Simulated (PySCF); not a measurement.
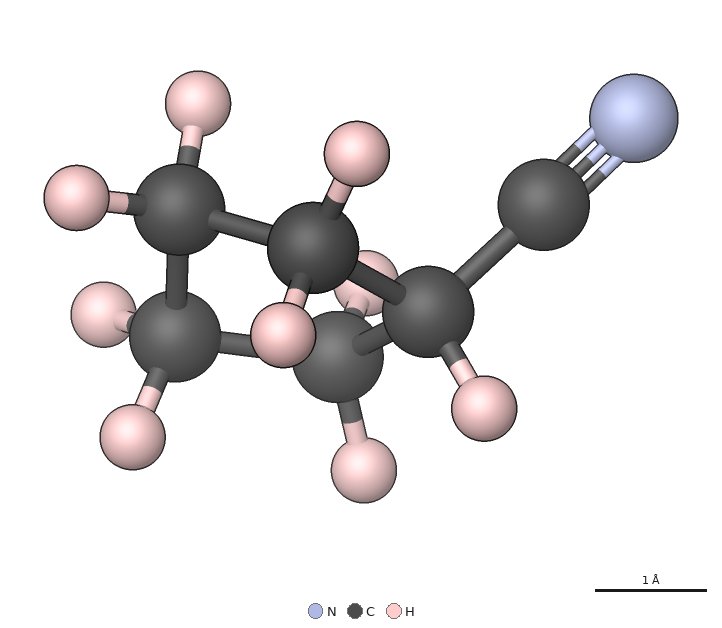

The picture shows a molecular structure as a ball-and-stick model. Double and triple bonds are drawn as two and three sticks.

Computed geometry: PBE0-D3(BJ)/def2-SVP optimisation. No frequency run is at hand to confirm it as a minimum.

**Count the atoms of each element.**

C6H9N, 16 atoms: 6 carbon, 9 hydrogen and 1 nitrogen.

**Write the SMILES.**

N#CC1CCCC1

**Describe its rings.**

Independent rings (smallest set): 1 of 5 members.

**How many bonds of each kind are drawn?**

9 C–H, 6 C–C, 1 C–N.

Cost: the PBE0-D3(BJ)/def2-SVP geometry optimisation behind this (16 atoms in its input) needed 34 s of wall time on one thread (processor not recorded).
